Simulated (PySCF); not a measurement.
C8H24Al2N2

Input

```
{"job": {"kind": "nmr", "xc": "PBE0", "basis": {"default": "pcSseg-1", "Al": "pcSseg-2"}}, "charge": 0, "multiplicity": 1}
Al     0.707616    -1.198817     0.188115
C      2.367237    -0.958012     1.220152
C      0.224344    -3.000448    -0.443733
N     -0.804484    -0.287110     1.101011
C     -2.088933    -0.960221     0.898602
C     -0.598541    -0.037284     2.527595
Al    -0.554677     1.295111    -0.076452
C      0.536305     2.657519     0.836435
C     -2.225864     1.841225    -0.965146
N      0.591800     0.169845    -1.248409
C     -0.104434    -0.309574    -2.443866
C      1.868979     0.772396    -1.630006
H      2.353907    -1.569097     2.139454
H      2.562966     0.081855     1.530257
H      3.245679    -1.290174     0.639927
H      1.013500    -3.408780    -1.098993
H      0.136940    -3.700165     0.405731
H     -0.721539    -3.059706    -1.006338
H     -2.121949    -1.930392     1.425302
H     -2.267026    -1.156256    -0.168198
H     -2.927759    -0.343566     1.267194
H     -1.399095     0.600666     2.943429
H     -0.591837    -0.980174     3.103808
H      0.360604     0.469444     2.697200
H      1.457735     2.266402     1.298599
H      0.841089     3.453056     0.134434
H     -0.038651     3.154325     1.637109
H     -2.783980     1.028089    -1.456958
H     -2.024365     2.604059    -1.737445
H     -2.914864     2.311171    -0.241581
H     -0.305181     0.515589    -3.150004
H      0.488537    -1.075174    -2.975081
H     -1.070961    -0.762853    -2.181836
H      1.721409     1.624191    -2.318272
H      2.521156     0.041786    -2.141842
H      2.403257     1.140971    -0.744634
```

Launched as:

```sh
OMP_NUM_THREADS=2 python probes_run.py task.json out
```

Geometry: PBE0-D3(BJ)/def2-SVP.

These are results of PySCF, PBE0/pcSseg-1 Al:pcSseg-2, SCF density, gas phase, non-relativistic, not measurements.

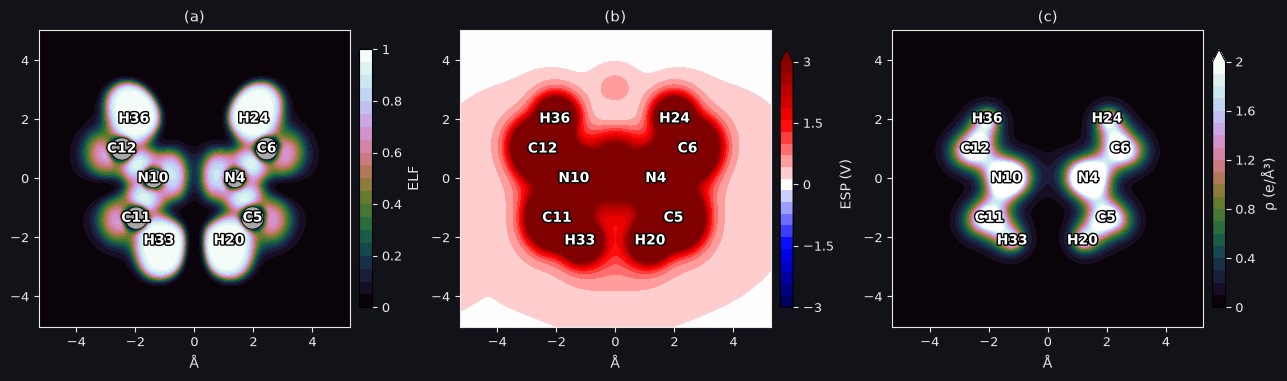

Figure 1. (a) ELF; (b) electrostatic potential; (c) total electron density on the plane of atoms N10, C12 and H36. Grey discs cover the atomic cores in the ELF map.

What does the map show?

The section cuts through N, C and H sites. C–N (1.46 Å): the density is about 1.9 e/Å³ at the midpoint; the ELF peaks at about 0.95 between the atoms; a covalent bond. C–H (1.10 Å): the density is about 2 e/Å³ at the midpoint; the ELF climbs to about 1 towards the hydrogen, as it does in any bond to H; an ordinary covalent bond to hydrogen. The potential has no marked negative region in this plane.

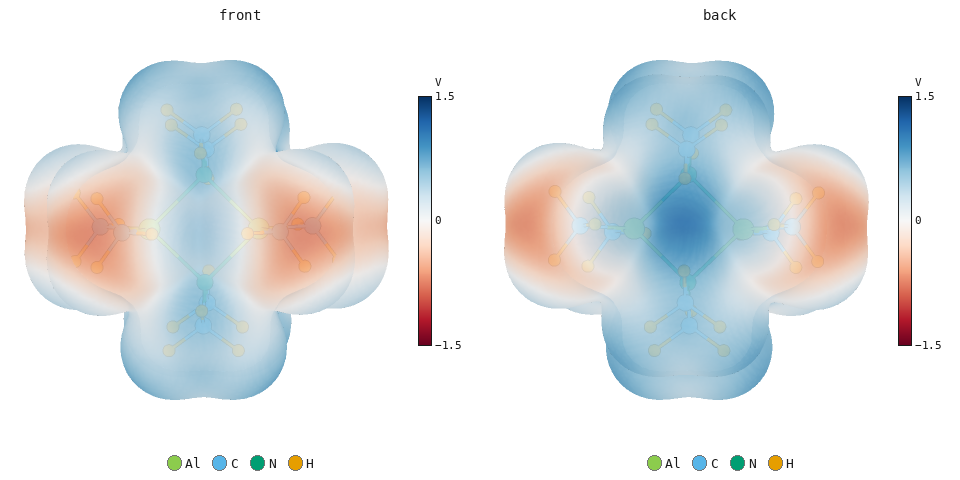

Figure 2. The electrostatic potential painted on the density surface at 0.002 e/bohr³, seen from the front and from behind; the colour scale runs from red (negative) to blue (positive).

Where is the surface potential most negative and most positive?

The most negative region (about −0.7 V, or −16 kcal/mol for a unit charge) lies over C2, C3, C8 and C9, the most positive (about +1.1 V, or +25 kcal/mol for a unit charge) over Al1, Al7, H20 and H33.

The PBE0/pcSseg-1 Al:pcSseg-2 NMR shielding run behind this (36 atoms in its input) took 2.1 min (wall time) on 2 threads of AMD EPYC 7R43, with a peak memory of 2.9 GiB. The host was shared with other jobs, which can slow a run.
